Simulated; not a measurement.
# Molecular dynamics of GeH3OF (part 1 of 2)

GeH3OF, computed with RHF/def2-TZVP.

It belongs to a series of runs on one base structure; here: dynamics from the start. Figures and captions count atoms from 1; the log counts them from 0 in places.

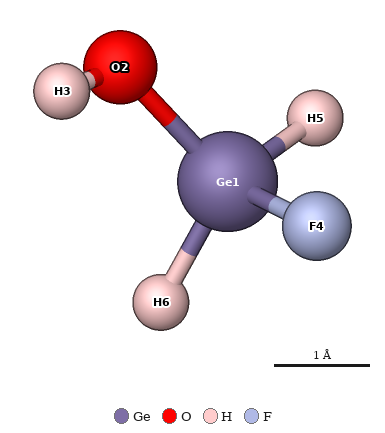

**Figure 1.** The structure as given in the input (ball-and-stick view, seen at a tilt; atoms are numbered from 1 in the order of the input). Sticks mark near contacts.

Input file
```yaml
crystal:
  periodic: [false, false, false]
  atoms:
    - { symbol: Ge, position_ang: [-0.179605, 0.044496, -0.041647] }
    - { symbol: O, position_ang: [-0.485384, 0.203172, 1.663503] }
    - { symbol: H, position_ang: [-0.236925, -0.514091, 2.220214] }
    - { symbol: F, position_ang: [1.512531, -0.133924, -0.237245] }
    - { symbol: H, position_ang: [-0.598936, 1.348107, -0.702588] }
    - { symbol: H, position_ang: [-0.796982, -1.22916, -0.616937] }
basis:
  gaussian: { orbitals: def2-TZVP }
hamiltonian:
  xc: hf
md:
  timestep: 1.0
  n_steps: 100
  ensemble: nvt_nose_hoover
  temperature: 700.0
  initial_velocities: maxwell_boltzmann
  seed: 465800
  masses: [{ species: H, mass: 2.014 }]
```

Command:
```bash
dft run input.yaml --threads 2 --pin off --max-ram 3072MiB --backend cpu --events-out ev --progress --plain --runs-dir out
```

What the program printed
```
Engine: dft, aarch64-unknown-linux-gnu
Functional definition: HF
  exchange = exact_x
  correlation = 0
976 factors; their error is unknown
mean field evaluation 1: about -61263.6010 eV, gradient 4.4e1 eV
mean field evaluation 2: about -61265.5793 eV, gradient 3.0e1 eV
mean field evaluation 4: about -61266.8638 eV, gradient 8.7e-1 eV
mean field evaluation 8: about -61268.0562 eV, gradient 5.3e-1 eV
mean field -61268.05642429 eV, -2251.5595446126 hartree, gradient 1.6e-5 eV, S^2 0.000000; 0 other end points of the search recorded, 0 dependent functions left out
the calculation of the forces begins
reference -61268.05642429 eV, -2251.5595446126 hartree; 26, 26 occupied and 102, 102 virtual orbitals, 976 factors
md step     0: t =     0.00 fs  T =   700.0 K  F+E_penalty+E_count = -61268.05642429 eV  E_kin = 0.361928 eV  conserved = -61267.69449630 eV  (33 SCF iters)
these checks for a lower state are left out or cut short: starts, cluster_reference, orbital_swaps, neighbouring_geometries, increment
976 factors; their error is unknown
mean field evaluation 16: about -61266.8568 eV, gradient 3.7e-3 eV
mean field -61268.04755904 eV, -2251.5592188204 hartree, gradient 1.7e-5 eV, S^2 0.000000; 0 other end points of the search recorded, 0 dependent functions left out
the calculation of the forces begins
reference -61268.04755904 eV, -2251.5592188204 hartree; 26, 26 occupied and 102, 102 virtual orbitals, 976 factors
md step     1: t =     1.00 fs  T =   683.4 K  F+E_penalty+E_count = -61268.04755904 eV  E_kin = 0.353367 eV  conserved = -61267.69419251 eV  (30 SCF iters)
[... from here on the SCF iterations and repeated set-up lines of each step are left out, up to the last step ...]
md step     2: t =     2.00 fs  T =   640.9 K  F+E_penalty+E_count = -61268.02502133 eV  E_kin = 0.331366 eV  conserved = -61267.69365751 eV  (29 SCF iters)
md step     3: t =     3.00 fs  T =   587.3 K  F+E_penalty+E_count = -61267.99682993 eV  E_kin = 0.303666 eV  conserved = -61267.69317380 eV  (30 SCF iters)
md step     4: t =     4.00 fs  T =   536.8 K  F+E_penalty+E_count = -61267.97041591 eV  E_kin = 0.277536 eV  conserved = -61267.69290609 eV  (30 SCF iters)
md step     5: t =     5.00 fs  T =   497.5 K  F+E_penalty+E_count = -61267.95000478 eV  E_kin = 0.257215 eV  conserved = -61267.69284244 eV  (30 SCF iters)
md step     6: t =     6.00 fs  T =   471.7 K  F+E_penalty+E_count = -61267.93669069 eV  E_kin = 0.243910 eV  conserved = -61267.69287371 eV  (29 SCF iters)
md step     7: t =     7.00 fs  T =   458.8 K  F+E_penalty+E_count = -61267.92999955 eV  E_kin = 0.237199 eV  conserved = -61267.69294700 eV  (29 SCF iters)
md step     8: t =     8.00 fs  T =   455.9 K  F+E_penalty+E_count = -61267.92865172 eV  E_kin = 0.235731 eV  conserved = -61267.69313669 eV  (29 SCF iters)
md step     9: t =     9.00 fs  T =   457.2 K  F+E_penalty+E_count = -61267.92957122 eV  E_kin = 0.236368 eV  conserved = -61267.69350443 eV  (29 SCF iters)
md step    10: t =    10.00 fs  T =   452.0 K  F+E_penalty+E_count = -61267.92719001 eV  E_kin = 0.233683 eV  conserved = -61267.69391050 eV  (29 SCF iters)
md step    11: t =    11.00 fs  T =   429.6 K  F+E_penalty+E_count = -61267.91564997 eV  E_kin = 0.222097 eV  conserved = -61267.69407080 eV  (29 SCF iters)
md step    12: t =    12.00 fs  T =   386.5 K  F+E_penalty+E_count = -61267.89302124 eV  E_kin = 0.199854 eV  conserved = -61267.69380781 eV  (30 SCF iters)
md step    13: t =    13.00 fs  T =   331.6 K  F+E_penalty+E_count = -61267.86386889 eV  E_kin = 0.171426 eV  conserved = -61267.69320815 eV  (29 SCF iters)
md step    14: t =    14.00 fs  T =   282.5 K  F+E_penalty+E_count = -61267.83777733 eV  E_kin = 0.146082 eV  conserved = -61267.69258480 eV  (30 SCF iters)
md step    15: t =    15.00 fs  T =   257.6 K  F+E_penalty+E_count = -61267.82445830 eV  E_kin = 0.133178 eV  conserved = -61267.69229464 eV  (29 SCF iters)
md step    16: t =    16.00 fs  T =   265.0 K  F+E_penalty+E_count = -61267.82835732 eV  E_kin = 0.137017 eV  conserved = -61267.69249377 eV  (29 SCF iters)
md step    17: t =    17.00 fs  T =   299.2 K  F+E_penalty+E_count = -61267.84639704 eV  E_kin = 0.154699 eV  conserved = -61267.69301976 eV  (29 SCF iters)
md step    18: t =    18.00 fs  T =   345.0 K  F+E_penalty+E_count = -61267.87039731 eV  E_kin = 0.178370 eV  conserved = -61267.69356065 eV  (29 SCF iters)
md step    19: t =    19.00 fs  T =   385.9 K  F+E_penalty+E_count = -61267.89167572 eV  E_kin = 0.199542 eV  conserved = -61267.69392651 eV  (29 SCF iters)
md step    20: t =    20.00 fs  T =   410.1 K  F+E_penalty+E_count = -61267.90403694 eV  E_kin = 0.212047 eV  conserved = -61267.69408431 eV  (29 SCF iters)
md step    21: t =    21.00 fs  T =   411.9 K  F+E_penalty+E_count = -61267.90457858 eV  E_kin = 0.212990 eV  conserved = -61267.69401238 eV  (30 SCF iters)
md step    22: t =    22.00 fs  T =   393.1 K  F+E_penalty+E_count = -61267.89415468 eV  E_kin = 0.203224 eV  conserved = -61267.69369498 eV  (54 SCF iters)
md step    23: t =    23.00 fs  T =   362.5 K  F+E_penalty+E_count = -61267.87754876 eV  E_kin = 0.187415 eV  conserved = -61267.69323611 eV  (29 SCF iters)
md step    24: t =    24.00 fs  T =   333.4 K  F+E_penalty+E_count = -61267.86182160 eV  E_kin = 0.172402 eV  conserved = -61267.69285019 eV  (29 SCF iters)
md step    25: t =    25.00 fs  T =   317.2 K  F+E_penalty+E_count = -61267.85298284 eV  E_kin = 0.164020 eV  conserved = -61267.69271948 eV  (30 SCF iters)
md step    26: t =    26.00 fs  T =   317.8 K  F+E_penalty+E_count = -61267.85311894 eV  E_kin = 0.164339 eV  conserved = -61267.69287408 eV  (29 SCF iters)
md step    27: t =    27.00 fs  T =   331.0 K  F+E_penalty+E_count = -61267.85986827 eV  E_kin = 0.171140 eV  conserved = -61267.69318590 eV  (29 SCF iters)
md step    28: t =    28.00 fs  T =   347.6 K  F+E_penalty+E_count = -61267.86836185 eV  E_kin = 0.179738 eV  conserved = -61267.69348104 eV  (29 SCF iters)
md step    29: t =    29.00 fs  T =   358.8 K  F+E_penalty+E_count = -61267.87388819 eV  E_kin = 0.185489 eV  conserved = -61267.69369179 eV  (29 SCF iters)
md step    30: t =    30.00 fs  T =   357.6 K  F+E_penalty+E_count = -61267.87302222 eV  E_kin = 0.184900 eV  conserved = -61267.69387596 eV  (29 SCF iters)
md step    31: t =    31.00 fs  T =   338.8 K  F+E_penalty+E_count = -61267.86298921 eV  E_kin = 0.175178 eV  conserved = -61267.69403179 eV  (29 SCF iters)
md step    32: t =    32.00 fs  T =   298.9 K  F+E_penalty+E_count = -61267.84185902 eV  E_kin = 0.154554 eV  conserved = -61267.69397267 eV  (29 SCF iters)
md step    33: t =    33.00 fs  T =   241.3 K  F+E_penalty+E_count = -61267.81120617 eV  E_kin = 0.124745 eV  conserved = -61267.69352344 eV  (29 SCF iters)
md step    34: t =    34.00 fs  T =   179.9 K  F+E_penalty+E_count = -61267.77843354 eV  E_kin = 0.093008 eV  conserved = -61267.69281078 eV  (29 SCF iters)
md step    35: t =    35.00 fs  T =   135.5 K  F+E_penalty+E_count = -61267.75467915 eV  E_kin = 0.070063 eV  conserved = -61267.69225569 eV  (29 SCF iters)
md step    36: t =    36.00 fs  T =   124.0 K  F+E_penalty+E_count = -61267.74847348 eV  E_kin = 0.064090 eV  conserved = -61267.69224432 eV  (29 SCF iters)
md step    37: t =    37.00 fs  T =   145.6 K  F+E_penalty+E_count = -61267.75999171 eV  E_kin = 0.075304 eV  conserved = -61267.69279185 eV  (29 SCF iters)
md step    38: t =    38.00 fs  T =   185.1 K  F+E_penalty+E_count = -61267.78083226 eV  E_kin = 0.095728 eV  conserved = -61267.69352035 eV  (29 SCF iters)
md step    39: t =    39.00 fs  T =   221.4 K  F+E_penalty+E_count = -61267.79963687 eV  E_kin = 0.114473 eV  conserved = -61267.69398038 eV  (29 SCF iters)
md step    40: t =    40.00 fs  T =   240.1 K  F+E_penalty+E_count = -61267.80884514 eV  E_kin = 0.124125 eV  conserved = -61267.69400876 eV  (29 SCF iters)
md step    41: t =    41.00 fs  T =   238.6 K  F+E_penalty+E_count = -61267.80732618 eV  E_kin = 0.123352 eV  conserved = -61267.69377057 eV  (30 SCF iters)
md step    42: t =    42.00 fs  T =   222.5 K  F+E_penalty+E_count = -61267.79821179 eV  E_kin = 0.115040 eV  conserved = -61267.69347516 eV  (29 SCF iters)
md step    43: t =    43.00 fs  T =   200.2 K  F+E_penalty+E_count = -61267.78589096 eV  E_kin = 0.103509 eV  conserved = -61267.69316705 eV  (30 SCF iters)
md step    44: t =    44.00 fs  T =   181.0 K  F+E_penalty+E_count = -61267.77517194 eV  E_kin = 0.093575 eV  conserved = -61267.69283129 eV  (29 SCF iters)
md step    45: t =    45.00 fs  T =   174.9 K  F+E_penalty+E_count = -61267.77129585 eV  E_kin = 0.090411 eV  conserved = -61267.69255544 eV  (29 SCF iters)
md step    46: t =    46.00 fs  T =   189.9 K  F+E_penalty+E_count = -61267.77853525 eV  E_kin = 0.098172 eV  conserved = -61267.69249615 eV  (31 SCF iters)
md step    47: t =    47.00 fs  T =   227.7 K  F+E_penalty+E_count = -61267.79778983 eV  E_kin = 0.117734 eV  conserved = -61267.69273582 eV  (31 SCF iters)
md step    48: t =    48.00 fs  T =   281.4 K  F+E_penalty+E_count = -61267.82530993 eV  E_kin = 0.145480 eV  conserved = -61267.69319781 eV  (29 SCF iters)
md step    49: t =    49.00 fs  T =   337.4 K  F+E_penalty+E_count = -61267.85389232 eV  E_kin = 0.174437 eV  conserved = -61267.69368172 eV  (29 SCF iters)
md step    50: t =    50.00 fs  T =   381.5 K  F+E_penalty+E_count = -61267.87600838 eV  E_kin = 0.197259 eV  conserved = -61267.69399648 eV  (29 SCF iters)
md step    51: t =    51.00 fs  T =   404.4 K  F+E_penalty+E_count = -61267.88677987 eV  E_kin = 0.209076 eV  conserved = -61267.69408953 eV  (30 SCF iters)
md step    52: t =    52.00 fs  T =   403.2 K  F+E_penalty+E_count = -61267.88488530 eV  E_kin = 0.208455 eV  conserved = -61267.69400945 eV  (29 SCF iters)
md step    53: t =    53.00 fs  T =   380.9 K  F+E_penalty+E_count = -61267.87194457 eV  E_kin = 0.196963 eV  conserved = -61267.69374093 eV  (29 SCF iters)
md step    54: t =    54.00 fs  T =   346.8 K  F+E_penalty+E_count = -61267.85263872 eV  E_kin = 0.179292 eV  conserved = -61267.69322346 eV  (30 SCF iters)
md step    55: t =    55.00 fs  T =   316.4 K  F+E_penalty+E_count = -61267.83527664 eV  E_kin = 0.163600 eV  conserved = -61267.69259341 eV  (29 SCF iters)
md step    56: t =    56.00 fs  T =   308.0 K  F+E_penalty+E_count = -61267.82956030 eV  E_kin = 0.159248 eV  conserved = -61267.69223056 eV  (31 SCF iters)
md step    57: t =    57.00 fs  T =   331.7 K  F+E_penalty+E_count = -61267.84097113 eV  E_kin = 0.171498 eV  conserved = -61267.69244055 eV  (31 SCF iters)
md step    58: t =    58.00 fs  T =   381.5 K  F+E_penalty+E_count = -61267.86624751 eV  E_kin = 0.197263 eV  conserved = -61267.69314541 eV  (29 SCF iters)
md step    59: t =    59.00 fs  T =   437.3 K  F+E_penalty+E_count = -61267.89445943 eV  E_kin = 0.226090 eV  conserved = -61267.69392580 eV  (54 SCF iters)
md step    60: t =    60.00 fs  T =   475.9 K  F+E_penalty+E_count = -61267.91326134 eV  E_kin = 0.246066 eV  conserved = -61267.69433211 eV  (29 SCF iters)
md step    61: t =    61.00 fs  T =   484.4 K  F+E_penalty+E_count = -61267.91579403 eV  E_kin = 0.250430 eV  conserved = -61267.69418684 eV  (29 SCF iters)
md step    62: t =    62.00 fs  T =   465.0 K  F+E_penalty+E_count = -61267.90356995 eV  E_kin = 0.240403 eV  conserved = -61267.69367789 eV  (29 SCF iters)
md step    63: t =    63.00 fs  T =   430.9 K  F+E_penalty+E_count = -61267.88384312 eV  E_kin = 0.222814 eV  conserved = -61267.69315630 eV  (29 SCF iters)
md step    64: t =    64.00 fs  T =   397.0 K  F+E_penalty+E_count = -61267.86444795 eV  E_kin = 0.205281 eV  conserved = -61267.69281011 eV  (29 SCF iters)
md step    65: t =    65.00 fs  T =   373.9 K  F+E_penalty+E_count = -61267.85084430 eV  E_kin = 0.193327 eV  conserved = -61267.69259599 eV  (29 SCF iters)
md step    66: t =    66.00 fs  T =   368.5 K  F+E_penalty+E_count = -61267.84648120 eV  E_kin = 0.190508 eV  conserved = -61267.69245663 eV  (30 SCF iters)
md step    67: t =    67.00 fs  T =   384.8 K  F+E_penalty+E_count = -61267.85350737 eV  E_kin = 0.198981 eV  conserved = -61267.69246037 eV  (30 SCF iters)
md step    68: t =    68.00 fs  T =   422.7 K  F+E_penalty+E_count = -61267.87175192 eV  E_kin = 0.218553 eV  conserved = -61267.69271323 eV  (29 SCF iters)
md step    69: t =    69.00 fs  T =   474.3 K  F+E_penalty+E_count = -61267.89715311 eV  E_kin = 0.245237 eV  conserved = -61267.69321072 eV  (29 SCF iters)
md step    70: t =    70.00 fs  T =   524.9 K  F+E_penalty+E_count = -61267.92188534 eV  E_kin = 0.271409 eV  conserved = -61267.69377925 eV  (29 SCF iters)
md step    71: t =    71.00 fs  T =   557.9 K  F+E_penalty+E_count = -61267.93711417 eV  E_kin = 0.288467 eV  conserved = -61267.69414856 eV  (29 SCF iters)
md step    72: t =    72.00 fs  T =   562.5 K  F+E_penalty+E_count = -61267.93717999 eV  E_kin = 0.290845 eV  conserved = -61267.69413196 eV  (29 SCF iters)
md step    73: t =    73.00 fs  T =   539.1 K  F+E_penalty+E_count = -61267.92242069 eV  E_kin = 0.278729 eV  conserved = -61267.69376595 eV  (29 SCF iters)
md step    74: t =    74.00 fs  T =   498.2 K  F+E_penalty+E_count = -61267.89860232 eV  E_kin = 0.257602 eV  conserved = -61267.69323910 eV  (29 SCF iters)
md step    75: t =    75.00 fs  T =   455.6 K  F+E_penalty+E_count = -61267.87402216 eV  E_kin = 0.235548 eV  conserved = -61267.69272519 eV  (29 SCF iters)
md step    76: t =    76.00 fs  T =   426.4 K  F+E_penalty+E_count = -61267.85669690 eV  E_kin = 0.220452 eV  conserved = -61267.69237900 eV  (30 SCF iters)
md step    77: t =    77.00 fs  T =   420.7 K  F+E_penalty+E_count = -61267.85190646 eV  E_kin = 0.217499 eV  conserved = -61267.69237298 eV  (30 SCF iters)
md step    78: t =    78.00 fs  T =   438.6 K  F+E_penalty+E_count = -61267.85967635 eV  E_kin = 0.226756 eV  conserved = -61267.69276772 eV  (29 SCF iters)
md step    79: t =    79.00 fs  T =   468.7 K  F+E_penalty+E_count = -61267.87387251 eV  E_kin = 0.242334 eV  conserved = -61267.69339803 eV  (29 SCF iters)
md step    80: t =    80.00 fs  T =   492.4 K  F+E_penalty+E_count = -61267.88455200 eV  E_kin = 0.254608 eV  conserved = -61267.69395736 eV  (29 SCF iters)
md step    81: t =    81.00 fs  T =   492.6 K  F+E_penalty+E_count = -61267.88259191 eV  E_kin = 0.254669 eV  conserved = -61267.69416640 eV  (29 SCF iters)
md step    82: t =    82.00 fs  T =   461.6 K  F+E_penalty+E_count = -61267.86413673 eV  E_kin = 0.238656 eV  conserved = -61267.69390542 eV  (29 SCF iters)
md step    83: t =    83.00 fs  T =   405.6 K  F+E_penalty+E_count = -61267.83261268 eV  E_kin = 0.209737 eV  conserved = -61267.69330428 eV  (29 SCF iters)
md step    84: t =    84.00 fs  T =   341.0 K  F+E_penalty+E_count = -61267.79682076 eV  E_kin = 0.176297 eV  conserved = -61267.69269890 eV  (30 SCF iters)
md step    85: t =    85.00 fs  T =   284.7 K  F+E_penalty+E_count = -61267.76589728 eV  E_kin = 0.147189 eV  conserved = -61267.69236746 eV  (30 SCF iters)
md step    86: t =    86.00 fs  T =   247.0 K  F+E_penalty+E_count = -61267.74508632 eV  E_kin = 0.127720 eV  conserved = -61267.69230585 eV  (30 SCF iters)
md step    87: t =    87.00 fs  T =   230.8 K  F+E_penalty+E_count = -61267.73556575 eV  E_kin = 0.119322 eV  conserved = -61267.69235239 eV  (31 SCF iters)
md step    88: t =    88.00 fs  T =   235.0 K  F+E_penalty+E_count = -61267.73666921 eV  E_kin = 0.121488 eV  conserved = -61267.69244867 eV  (30 SCF iters)
md step    89: t =    89.00 fs  T =   256.5 K  F+E_penalty+E_count = -61267.74678211 eV  E_kin = 0.132615 eV  conserved = -61267.69267621 eV  (30 SCF iters)
md step    90: t =    90.00 fs  T =   288.2 K  F+E_penalty+E_count = -61267.76222003 eV  E_kin = 0.149028 eV  conserved = -61267.69309771 eV  (30 SCF iters)
md step    91: t =    91.00 fs  T =   317.7 K  F+E_penalty+E_count = -61267.77637286 eV  E_kin = 0.164239 eV  conserved = -61267.69361431 eV  (30 SCF iters)
```

The run behind this (6 atoms in its input) took 2.9 min of wall time on 2 threads of Arm Neoverse V1, with a peak memory of 0.24 GiB. The host was shared, and the program was a development build.
